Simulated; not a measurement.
**AlH₃: geometry relaxation**

System: AlH₃.
Method: RKS BLYP/cc-pVDZ.

The input holds or restrains some coordinates. It belongs to a series of runs on one base structure; here: pulled along the bonds that form and break, towards end B. Figures and captions count atoms from 1; the log counts them from 0 in places.

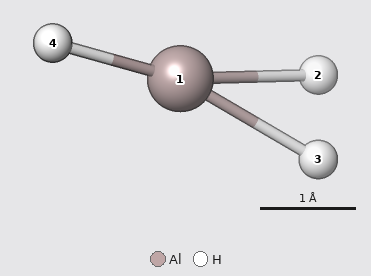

*The structure as given in the input (ball-and-stick view, seen at a tilt; atoms are numbered from 1 in the order of the input). Sticks mark near contacts.*

Summary

- outcome: converged under the restraints of the input
- total energy: −6643.3316 eV
- mean-field energy: −6643.3316 eV
- largest force (length of the vector) at the end, held atoms and coordinates included: 1.891 eV/Å
- hardware: 1 thread of Intel Xeon (Sapphire Rapids), 64 GiB of memory available, shared host
- wall time: 11 s
- peak memory: 0.095 GiB

Input
```yaml
crystal:
  periodic: [false, false, false]
  atoms:
    - { symbol: Al, position_ang: [0.0, 0.0, 0.0] }
    - { symbol: H, position_ang: [1.2076, 0.0, 1.2804] }
    - { symbol: H, position_ang: [1.7126, 0.0, 0.4057] }
    - { symbol: H, position_ang: [-1.351, 0.0, -0.78] }
basis:
  gaussian: { orbitals: cc-pVDZ }
hamiltonian:
  xc: blyp
relax:
  f_tol: 0.15
  max_steps: 25
  restrain:
    - { distance: [1, 2], at: 0.66, k: 30.0 }
    - { distance: [0, 1], at: 2.76, k: 30.0 }
    - { distance: [0, 2], at: 2.76, k: 30.0 }
```

Run as:
```bash
dft run input.yaml --threads 1 --pin off --max-ram 2048MiB --backend cpu --events-out ev --progress --plain --runs-dir out
```

Log
```
The last accepted step is kept in [file] (removed where the run ends without a failure and the disk answers)
Engine: dft, x86_64-unknown-linux-gnu
Functional definition: BLYP
  parameter beta = 0.0042
  parameter a = 0.04918
  parameter b = 0.132
  parameter c = 0.2533
  parameter d = 0.349
  exchange = b88_x(beta = beta)
  correlation = lyp_c(a = a, b = b, c = c, d = d)
366 factors; integrals over basis functions are off by at most 5.5e-4 eV
mean field evaluation 1: about -6638.6727 eV, gradient 1.9e1 eV
mean field evaluation 2: about -6636.8233 eV, gradient 2.4e1 eV
mean field evaluation 4: about -6640.5044 eV, gradient 1.7e0 eV
mean field evaluation 8: about -6640.5215 eV, gradient 1.2e-2 eV
mean field evaluation 16: about -6637.6123 eV, gradient 1.1e1 eV
mean field -6640.52148855 eV, -244.0346635970 hartree, gradient 3.1e-5 eV, S^2 0.000000; 0 other end points of the search recorded, 0 dependent functions left out
the calculation of the forces begins
reference -6640.52176043 eV, -244.0346735886 hartree; 8, 8 occupied and 25, 25 virtual orbitals, 366 factors
relax step   1: F+E_penalty+E_count = -6640.52148855 eV  Δ(F+E_penalty+E_count) = +0.000e0 eV  max|allowed force component| = 2.617e0 eV/Å  E_restraint = 31.83666593 eV  max|allowed force component, restraints' pulls added| = 4.773e1 eV/Å  Δτ_max = 0.0000 Å  (27 SCF iters, accepted)
  distance H 1 - H 2 = 1.0100 Å
  distance Al 0 - H 1 = 1.7600 Å
  distance Al 0 - H 2 = 1.7600 Å
these checks for a lower state are left out or cut short: starts, cluster_reference, orbital_swaps, neighbouring_geometries, increment
366 factors; integrals over basis functions are off by at most 8.1e-4 eV
mean field -6639.30228192 eV, -243.9898585799 hartree, gradient 2.2e-5 eV, S^2 0.000000; 0 other end points of the search recorded, 0 dependent functions left out
[... from here on the field's lines of each further geometry are left out, up to the last ...]
relax step   2: F+E_penalty+E_count = -6639.30228192 eV  Δ(F+E_penalty+E_count) = +1.219e0 eV  max|allowed force component| = 5.825e0 eV/Å  E_restraint = 16.78748132 eV  max|allowed force component, restraints' pulls added| = 3.003e1 eV/Å  Δτ_max = 0.1953 Å  (29 SCF iters, accepted)
relax step   3: F+E_penalty+E_count = -6641.53645247 eV  Δ(F+E_penalty+E_count) = -2.234e0 eV  max|allowed force component| = 3.948e0 eV/Å  E_restraint = 7.03453937 eV  max|allowed force component, restraints' pulls added| = 2.292e1 eV/Å  Δτ_max = 0.2000 Å  (38 SCF iters, accepted)
relax step   4: F+E_penalty+E_count = -6641.83982733 eV  Δ(F+E_penalty+E_count) = -3.034e-1 eV  max|allowed force component| = 5.155e0 eV/Å  E_restraint = 0.46671205 eV  max|allowed force component, restraints' pulls added| = 7.754e0 eV/Å  Δτ_max = 0.1948 Å  (24 SCF iters, accepted)
relax step   5: F+E_penalty+E_count = -6642.82741401 eV  Δ(F+E_penalty+E_count) = -9.876e-1 eV  max|allowed force component| = 1.447e0 eV/Å  E_restraint = 0.16706810 eV  max|allowed force component, restraints' pulls added| = 3.027e0 eV/Å  Δτ_max = 0.1958 Å  (23 SCF iters, accepted)
relax step   6: F+E_penalty+E_count = -6642.84970967 eV  Δ(F+E_penalty+E_count) = -2.230e-2 eV  max|allowed force component| = 2.918e0 eV/Å  E_restraint = 0.03621800 eV  max|allowed force component, restraints' pulls added| = 2.133e0 eV/Å  Δτ_max = 0.1607 Å  (24 SCF iters, accepted)
relax step   7: F+E_penalty+E_count = -6642.94839027 eV  Δ(F+E_penalty+E_count) = -9.868e-2 eV  max|allowed force component| = 1.775e0 eV/Å  E_restraint = 0.07293606 eV  max|allowed force component, restraints' pulls added| = 8.900e-1 eV/Å  Δτ_max = 0.1005 Å  (25 SCF iters, accepted)
relax step   8: F+E_penalty+E_count = -6642.95663315 eV  Δ(F+E_penalty+E_count) = -8.243e-3 eV  max|allowed force component| = 1.777e0 eV/Å  E_restraint = 0.06284550 eV  max|allowed force component, restraints' pulls added| = 6.991e-1 eV/Å  Δτ_max = 0.0543 Å  (20 SCF iters, accepted)
relax step   9: F+E_penalty+E_count = -6643.03151611 eV  Δ(F+E_penalty+E_count) = -7.488e-2 eV  max|allowed force component| = 1.652e0 eV/Å  E_restraint = 0.06192797 eV  max|allowed force component, restraints' pulls added| = 5.139e-1 eV/Å  Δτ_max = 0.1986 Å  (25 SCF iters, accepted)
relax step  10: F+E_penalty+E_count = -6643.12081250 eV  Δ(F+E_penalty+E_count) = -8.930e-2 eV  max|allowed force component| = 1.485e0 eV/Å  E_restraint = 0.06706501 eV  max|allowed force component, restraints' pulls added| = 3.881e-1 eV/Å  Δτ_max = 0.2000 Å  (24 SCF iters, accepted)
relax step  11: F+E_penalty+E_count = -6643.19222065 eV  Δ(F+E_penalty+E_count) = -7.141e-2 eV  max|allowed force component| = 1.348e0 eV/Å  E_restraint = 0.06296299 eV  max|allowed force component, restraints' pulls added| = 2.795e-1 eV/Å  Δτ_max = 0.1954 Å  (22 SCF iters, accepted)
relax step  12: F+E_penalty+E_count = -6643.25594956 eV  Δ(F+E_penalty+E_count) = -6.373e-2 eV  max|allowed force component| = 1.372e0 eV/Å  E_restraint = 0.06189938 eV  max|allowed force component, restraints' pulls added| = 2.583e-1 eV/Å  Δτ_max = 0.2000 Å  (23 SCF iters, accepted)
relax step  13: F+E_penalty+E_count = -6643.30353231 eV  Δ(F+E_penalty+E_count) = -4.758e-2 eV  max|allowed force component| = 1.502e0 eV/Å  E_restraint = 0.05995505 eV  max|allowed force component, restraints' pulls added| = 1.480e-1 eV/Å  Δτ_max = 0.2000 Å  (23 SCF iters, accepted)
relax step  14: F+E_penalty+E_count = -6643.32876627 eV  Δ(F+E_penalty+E_count) = -2.523e-2 eV  max|allowed force component| = 1.568e0 eV/Å  E_restraint = 0.06043989 eV  max|allowed force component, restraints' pulls added| = 1.933e-1 eV/Å  Δτ_max = 0.1950 Å  (24 SCF iters, accepted)
the calculation of the forces begins
reference -6643.33161654 eV, -244.1379338959 hartree; 8, 8 occupied and 25, 25 virtual orbitals, 366 factors
relax step  15: F+E_penalty+E_count = -6643.33135029 eV  Δ(F+E_penalty+E_count) = -2.584e-3 eV  max|allowed force component| = 1.605e0 eV/Å  E_restraint = 0.05930756 eV  max|allowed force component, restraints' pulls added| = 1.582e-2 eV/Å  Δτ_max = 0.0651 Å  (21 SCF iters, accepted)
  distance H 1 - H 2 = 0.7229 Å
  distance Al 0 - H 1 = 2.7606 Å
  distance Al 0 - H 2 = 2.7601 Å
366 factors; integrals over basis functions are off by at most 5.1e-4 eV
mean field evaluation 128: about -6643.3312 eV, gradient 1.1e-1 eV
```

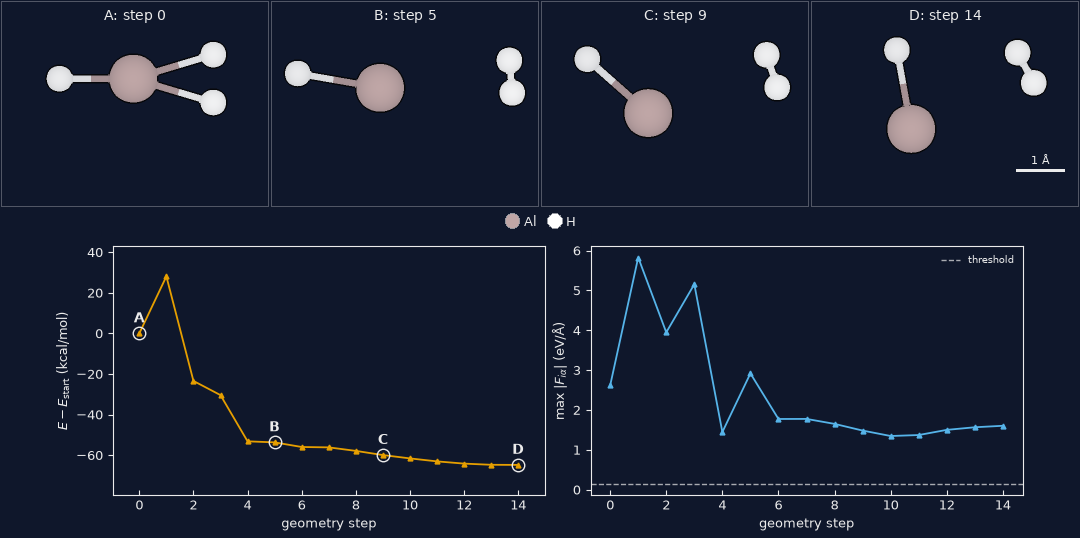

*Frames of the restrained relaxation (ball-and-stick view, seen on its broad side) above the curves, on which the letters mark them (the first geometry is step 0 here and step 1 in the log).*

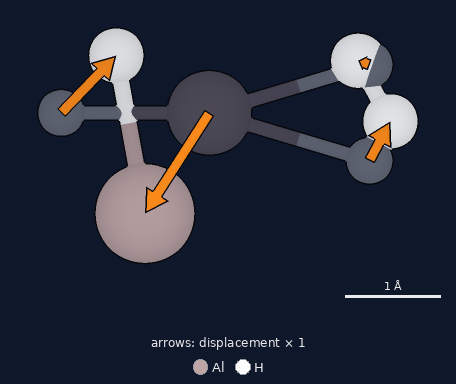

*Start (faint) and end (solid) with the displacements as orange arrows, at true length (ball-and-stick view, seen on its broad side). The two geometries are laid on each other by the best rigid fit.*

Over 14 geometry steps the energy falls by 64.8 kcal/mol. Largest force component: 2.6 eV/Å at the start, 1.6 eV/Å at the end. The largest move after the best rigid fit is that of Al1, 1.26 Å. Largest moves by element: Al 1.26 Å, H 0.84 Å. Among the contacts that change: Al1–H2 1.760 → 2.761 Å, H2–H3 1.010 → 0.723 Å, Al1–H4 1.560 → 1.691 Å. New bonds form: H2–H3 (1.01 → 0.72 Å). Bonds break: Al1–H2 (1.76 → 2.76 Å), Al1–H3 (1.76 → 2.76 Å). (Atoms are counted from 1 in the order of the input.)

```
mean field -6643.33135029 eV, -244.1379241115 hartree, gradient 2.4e-5 eV, S^2 0.000000; 1 other end points of the search recorded, 0 dependent functions left out
the calculation of the forces begins
reference -6643.33161654 eV, -244.1379338959 hartree; 8, 8 occupied and 25, 25 virtual orbitals, 366 factors
Total energy: -6643.33161654 eV, -244.1379338959 hartree
Atom 0 at    -0.065045    -0.000041    -1.255094 Å, force     0.000529     0.000007    -0.022213 eV/Å
Atom 1 at     1.087410    -0.000029     1.253467 Å, force    -1.600002    -0.000153     1.007411 eV/Å
Atom 2 at     1.698833     0.000039     0.867834 Å, force     1.604603     0.000156    -0.998217 eV/Å
Atom 3 at    -1.151999     0.000031     0.039893 Å, force    -0.005130    -0.000010     0.013020 eV/Å
Dipole moment:     0.057118    -0.000002     0.040027 e Å
```

Trajectory as extended XYZ (Å, eV, eV/Å), 15 frames, from step=1 to step=15
```
4
Properties=species:S:1:pos:R:3:forces:R:3 step=1 energy=-6640.52149
Al    0.0000    0.0000    0.0000    2.0491   0.0000   1.1829
H     1.2076    0.0000    1.2804   -2.2055   0.0000   1.4135
H     1.7126    0.0000    0.4057    0.1214   0.0000  -2.6168
H    -1.3510    0.0000   -0.7800    0.0350   0.0000   0.0204
4
Properties=species:S:1:pos:R:3:forces:R:3 step=2 energy=-6639.30228
Al   -0.1691    0.0000   -0.0976    5.8255   0.0000   3.3626
H     1.3057    0.0000    1.3247   -1.8470   0.0000  -0.0624
H     1.8000    0.0000    0.4686   -0.9780   0.0000  -1.5683
H    -1.3674    0.0000   -0.7895   -3.0006   0.0000  -1.7319
4
Properties=species:S:1:pos:R:3:forces:R:3 step=3 energy=-6641.53645
Al   -0.2588    0.0000   -0.1851    1.5758   0.0000   0.5457
H     1.4835    0.0000    1.2812    0.6773   0.0000   1.6254
H     1.8573    0.0000    0.6602    1.6948   0.0000  -0.1493
H    -1.5128    0.0000   -0.8502   -3.9479   0.0000  -2.0218
4
Properties=species:S:1:pos:R:3:forces:R:3 step=4 energy=-6641.83983
Al   -0.4104    0.0000   -0.3074    3.6062   0.0000   1.5502
H     1.6481    0.0000    1.3410   -2.3767   0.0000   5.1555
H     1.9853    0.0000    0.7871    3.4412   0.0000  -4.4696
H    -1.6539    0.0000   -0.9147   -4.6707   0.0000  -2.2361
4
Properties=species:S:1:pos:R:3:forces:R:3 step=5 energy=-6642.82741
Al   -0.4161    0.0000   -0.3324    0.6351   0.0000   0.1088
H     1.7057    0.0000    1.4445    0.5195   0.0000   0.1178
H     2.1095    0.0000    0.7946    0.2921   0.0000   0.4186
H    -1.8298    0.0000   -1.0006   -1.4468   0.0000  -0.6451
4
Properties=species:S:1:pos:R:3:forces:R:3 step=6 energy=-6642.84971
Al   -0.3314    0.0000   -0.4100   -0.9979   0.0000  -0.6833
H     1.7491    0.0000    1.4451   -1.5010   0.0000   2.9182
H     2.1418    0.0000    0.8797    2.1397   0.0000  -2.4246
H    -1.9904    0.0000   -1.0087    0.3592   0.0000   0.1897
4
Properties=species:S:1:pos:R:3:forces:R:3 step=7 energy=-6642.94839
Al   -0.2986    0.0000   -0.5038   -0.5152   0.0000  -0.6075
H     1.6944    0.0000    1.4491   -0.7846   0.0000   1.7751
H     2.1245    0.0000    0.8771    1.3686   0.0000  -1.2467
H    -1.9511    0.0000   -0.9162   -0.0688   0.0000   0.0791
4
Properties=species:S:1:pos:R:3:forces:R:3 step=8 energy=-6642.95663
Al   -0.2737    0.0000   -0.5521   -0.3868   0.0000  -0.6252
H     1.6684    0.0000    1.4434   -0.8405   0.0000   1.7768
H     2.1110    0.0000    0.8811    1.3854   0.0000  -1.2372
H    -1.9365    0.0000   -0.8664   -0.1580   0.0000   0.0856
4
Properties=species:S:1:pos:R:3:forces:R:3 step=9 energy=-6643.03152
Al   -0.1847    0.0000   -0.7297   -0.3001   0.0000  -0.6711
H     1.5753    0.0000    1.4251   -1.0091   0.0000   1.6521
H     2.0637    0.0000    0.8987    1.3552   0.0000  -1.1510
H    -1.8851    0.0000   -0.6880   -0.0461   0.0000   0.1701
4
Properties=species:S:1:pos:R:3:forces:R:3 step=10 energy=-6643.12081
Al   -0.1174    0.0000   -0.8842   -0.3114   0.0000  -0.5655
H     1.4771    0.0000    1.3977   -1.1343  -0.0001   1.4846
H     2.0022    0.0000    0.9033    1.3026   0.0001  -1.0839
H    -1.7926    0.0000   -0.5107    0.1431   0.0000   0.1649
4
Properties=species:S:1:pos:R:3:forces:R:3 step=11 energy=-6643.19222
Al   -0.0737    0.0000   -1.0002   -0.3336   0.0000  -0.3883
H     1.3824    0.0000    1.3619   -1.2556  -0.0001   1.3480
H     1.9368    0.0000    0.8980    1.3097   0.0001  -1.0518
H    -1.6763    0.0000   -0.3537    0.2795   0.0000   0.0921
4
Properties=species:S:1:pos:R:3:forces:R:3 step=12 energy=-6643.25595
Al   -0.0541    0.0000   -1.0950   -0.2425   0.0000  -0.2338
H     1.2897    0.0000    1.3261   -1.3725   0.0000   1.2307
H     1.8665    0.0000    0.8893    1.3566   0.0000  -1.0389
H    -1.5328    0.0000   -0.2143    0.2584   0.0000   0.0420
4
Properties=species:S:1:pos:R:3:forces:R:3 step=13 energy=-6643.30353
Al   -0.0522    0.0000   -1.1721   -0.1062   0.0000  -0.1362
H     1.2013    0.0000    1.2939   -1.5020   0.0001   1.1518
H     1.7929    0.0000    0.8785    1.4602  -0.0001  -1.0535
H    -1.3729    0.0000   -0.0942    0.1480   0.0000   0.0378
4
Properties=species:S:1:pos:R:3:forces:R:3 step=14 energy=-6643.32877
Al   -0.0547    0.0000   -1.2429   -0.1226   0.0000   0.0682
H     1.1143    0.0000    1.2613   -1.5676   0.0000   1.0242
H     1.7227    0.0000    0.8701    1.5526   0.0000  -0.9995
H    -1.2132    0.0000    0.0176    0.1375   0.0000  -0.0929
4
Properties=species:S:1:pos:R:3:forces:R:3 step=15 energy=-6643.33135
Al   -0.0650    0.0000   -1.2551    0.0005   0.0000  -0.0222
H     1.0874    0.0000    1.2535   -1.6000  -0.0002   1.0074
H     1.6988    0.0000    0.8678    1.6046   0.0002  -0.9982
H    -1.1520    0.0000    0.0399   -0.0051   0.0000   0.0130
```
